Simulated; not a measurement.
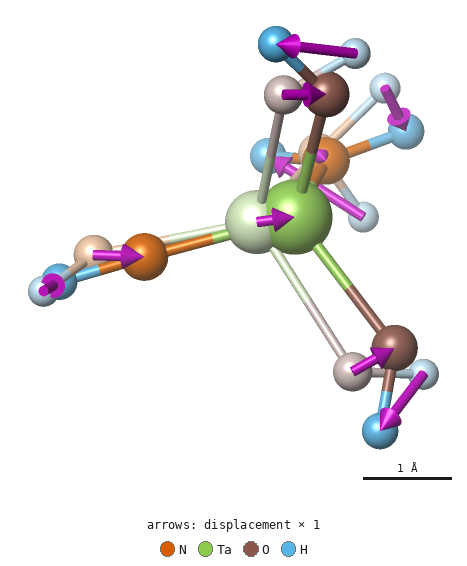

This is a relaxation of TaN$_{2}$H$_{5}$O$_{2}$ (coarse preliminary run). The starting structure is drawn faded, the final one solid; purple arrows show the displacements, at their true length. The two geometries are superimposed by the best rigid fit.

A ball-and-stick model, seen from a free direction.

The start comes from a force field.

Method: RKS PBE-D4/def2-SVP.

Input file:
```yaml
crystal:
  periodic: [false, false, false]
  atoms:
    - {symbol: N, position_ang: [-1.355200, 1.591500, -0.883300]}
    - {symbol: Ta, position_ang: [-0.149600, 0.391000, -0.000800]}
    - {symbol: N, position_ang: [-0.015700, -1.456700, -1.188300]}
    - {symbol: O, position_ang: [-0.794700, -0.055800, 1.949200]}
    - {symbol: O, position_ang: [1.776100, 1.302700, 0.132700]}
    - {symbol: H, position_ang: [-1.600000, 2.573300, -0.480700]}
    - {symbol: H, position_ang: [1.030700, -1.784500, -1.075500]}
    - {symbol: H, position_ang: [-0.544100, -2.151100, -0.704600]}
    - {symbol: H, position_ang: [-0.678400, -1.015600, 2.106100]}
    - {symbol: H, position_ang: [2.414100, 0.554100, 0.148000]}
basis:
  gaussian: {orbitals: def2-SVP}
hamiltonian: {xc: pbe, dispersion: d4}
relax: {f_tol: 0.03, max_steps: 200}
```

Launched with:
```bash
dft run in.yaml --threads 4 --pin off --events-out ev --progress --plain --max-ram 10444MiB
```

Question: Describe the change and its energy.

Answer: The atom that moves furthest after the best rigid fit is H8 (1.31 Å). By element the largest moves are H 1.31 Å, N 0.60 Å, O 0.56 Å, Ta 0.44 Å. Some distances before and after: Ta2–N3 2.200 → 1.997 Å, Ta2–O5 2.135 → 1.934 Å, Ta2–O4 2.102 → 1.934 Å, N1–Ta2 1.917 → 1.787 Å. Bond angles that change, for instance: Ta2–N1–H6 122.4° → 175.1°, Ta2–O5–H10 105.1° → 132.7°, Ta2–O4–H9 108.7° → 132.6°. Among other motions, groups turn about Ta2–O5 by about 140°, Ta2–O4 by about 125°. After 31 accepted moves (36 points after the start) the energy has fallen by 252.5 kJ/mol. Largest force component: 2.9 eV/Å at the start, 0.022 eV/Å at the end. The line search rejected the trial steps at points 11, 18, 22, 25, 30 of the run, counted from 0. The run took 35 s on 4 threads of INTEL XEON PLATINUM 8581C @ 2.10GHz, on a shared host.

Hardware used: 4 threads of Intel Xeon Platinum 8581C. The machine was shared with other jobs. The program was a development build.
